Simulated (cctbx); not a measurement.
# Bonding in the diffraction of TiFe

TiFe (space group Pm3̄m, No. 221), a = 2.960 Å. Static structure factors of the conventional cell, from a PBE density from GPAW (a 450 eV cutoff and 8 × 8 × 8 k-points), are set against those of free spherical atoms at the same places. The geometry is the one relaxed with PBE. The run is spin-polarised and started ferromagnetic.

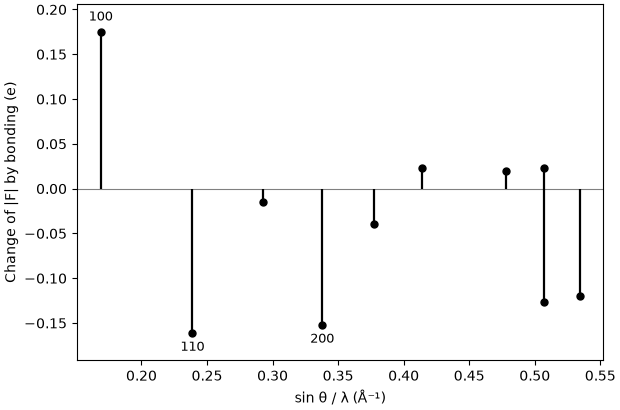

Among the reflections shown the largest change is on 100: |F| goes from 4.12 to 4.30 e, a change of +4.2 %.

| reflection | d (Å) | free atoms (e) | crystal (e) | change (e) |
| --- | --- | --- | --- | --- |
| 100 | 2.960 | 4.12 | 4.30 | 0.175 |
| 110 | 2.093 | 33.47 | 33.31 | −0.161 |
| 111 | 1.709 | 3.51 | 3.50 | −0.015 |
| 200 | 1.480 | 27.77 | 27.62 | −0.152 |
| 210 | 1.324 | 3.08 | 3.04 | −0.039 |
| 211 | 1.208 | 24.07 | 24.09 | 0.023 |
| 220 | 1.047 | 21.48 | 21.50 | 0.020 |
| 221 | 0.987 | 2.31 | 2.33 | 0.023 |

Values given without a source come from calculations.

Measured cost of this study's runs, whether or not they are used above (TiFe), on shared hosts:

| program | run | level | atoms | k-mesh | cutoff | hardware | wall time |
| --- | --- | --- | --- | --- | --- | --- | --- |
| GPAW | SCF and density | PBE, spin-polarised | 2 | 8×8×8 | 450 eV | 4 MPI ranks of Arm Neoverse N1 | 18 s |
| cctbx | structure factors | – | – | – | – | 1 thread of Arm Neoverse N1 | 0.5 s |

Each time is that of one step. Some steps read the files of earlier runs, which need not all be listed here.
